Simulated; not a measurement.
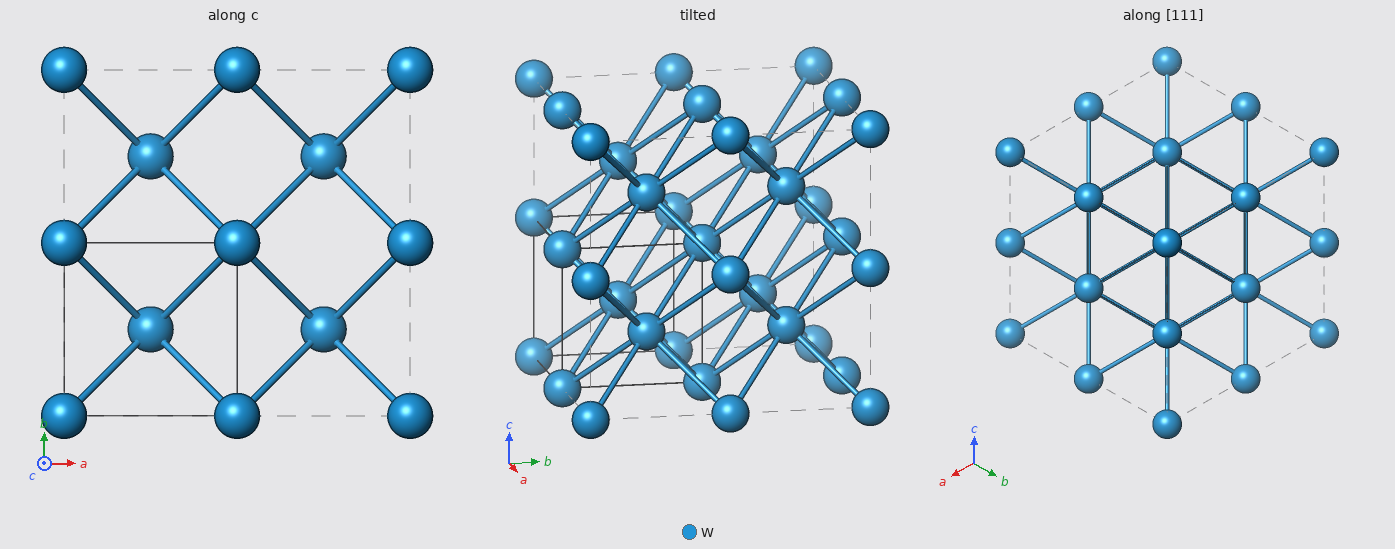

We look at a ball-and-stick model of the crystal along the c axis, slightly off an axis and along [111]. The conventional unit cell (solid box) is repeated to 2×2×2 cells.

Explain the picture.

The element is tungsten. The structure has Im-3m (No. 229) symmetry and a body-centred cubic lattice. The arrangement is known as body-centred cubic (W type). The cell holds two atoms. W sits among eight W in a cubic arrangement. Not all metal-metal contacts are counted. The bonds build a three-dimensional framework.

Origin of the cell: the standard structure of this element. The cell was then strained or its atoms displaced on purpose. It was run through an electronic-structure code as a DFT input.

At this level of theory the cell isn't at rest (compressed, at 8 GPa), so its distances can differ from those at equilibrium, the more so the softer the solid.

The HSE06 single point behind this took 10 s of wall time on 4 threads (processor not recorded). The program was a development build.
